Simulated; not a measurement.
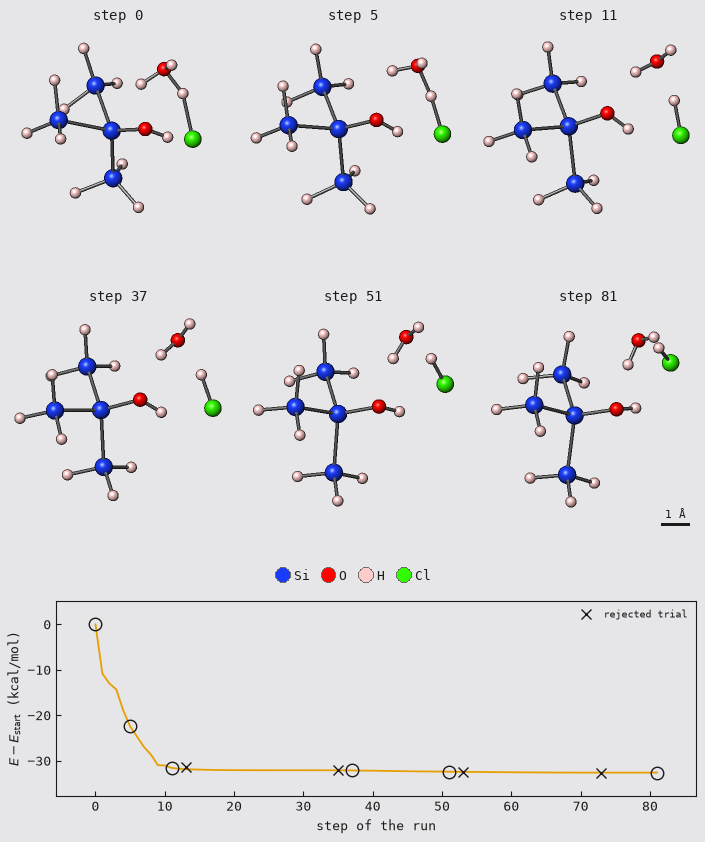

Frames of a relaxation of Si4H13O2Cl (started from a transition state, displaced along its imaginary mode), marked on the history of the run. Style: ball-and-stick. Shown at a tilt.

Method: RKS PBE0-D4/def2-TZVP. Set-up: force threshold 0.005 eV/Å; at most 200 steps.

Question: What happens along the run?

Answer: The Cl atom moves most after the best rigid fit: 2.21 Å. By element the largest moves are Cl 2.21 Å, H 1.70 Å, O 1.42 Å, Si 0.85 Å. Near-neighbour distances that change, for instance: Cl–Si 3.287 → 5.637 Å, H–Si 1.948 → 3.970 Å, Cl–Si 3.249 → 4.223 Å, H–Si 2.156 → 3.044 Å. Bonds break: H–O (1.17 → 1.64 Å). Among the angles between lasting bonds that change: Si–Si–H 82.1° → 107.3°, Si–Si–O 128.0° → 111.8°, Si–Si–Si 93.0° → 108.8°. Among other motions, groups turn about Si–Si by about 50°, O–Si by about 30°, Si–Si by about 20°. After 77 accepted moves (81 points after the start) the energy has fallen by 32.6 kcal/mol. Largest force component: 2.7 eV/Å at the start, 0.0025 eV/Å at the end. The line search rejected the trial steps at points 13, 35, 53, 73 of the run, counted from 0. The forces were under the threshold at step 77 (counted from 0), but the run went on from there. From step 0 to 5: an H atom moves most (0.79 Å), energy −22.4 kcal/mol. From step 5 to 11: an H atom moves most (0.71 Å), energy −9.13 kcal/mol. From step 11 to 37: an H atom moves most (0.60 Å), energy −0.54 kcal/mol. From step 37 to 51: the Cl atom moves most (0.96 Å), energy −0.29 kcal/mol. From step 51 to 81: the Cl atom moves most (0.83 Å), energy −0.20 kcal/mol.

Run time: the PBE0-D4/def2-TZVP run behind this (20 atoms in its input) took 1.7 min of wall time on one NVIDIA H100 GPU, with 4 threads of AMD EPYC 7R13. Command: `dft run in.yaml --threads 4 --pin off --events-out ev --progress --plain --max-ram 46080MiB --backend cuda --devices 0, --max-vram 37GiB`. The host and GPU were shared, so the time is rough. The program was a development build.
